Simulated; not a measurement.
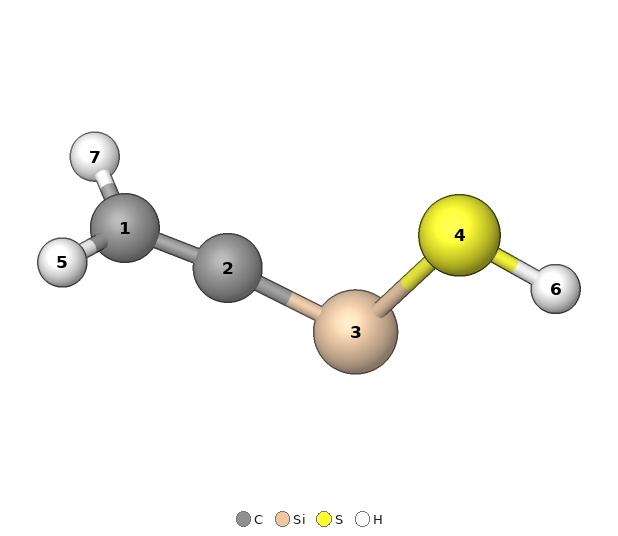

Charge −1, singlet. The geometry was computed by an optimisation with PBE0-D4/def2-TZVPD. No frequency run is at hand to confirm it as a minimum.

Estimate the angles C2–C1–H5, H5–C1–H7, C1–C2–Si3, C2–Si3–S4, Si3–S4–H6.

```
    angle  degrees
 C2–C1–H5    122.9
 H5–C1–H7    114.1
C1–C2–Si3    172.5
C2–Si3–S4     98.4
Si3–S4–H6     94.9
```

Time and hardware: the PBE0-D4/def2-TZVPD run behind this (7 atoms in its input) took 53 s on 2 threads of Arm Neoverse V1. The host was shared, and the program was a development build.
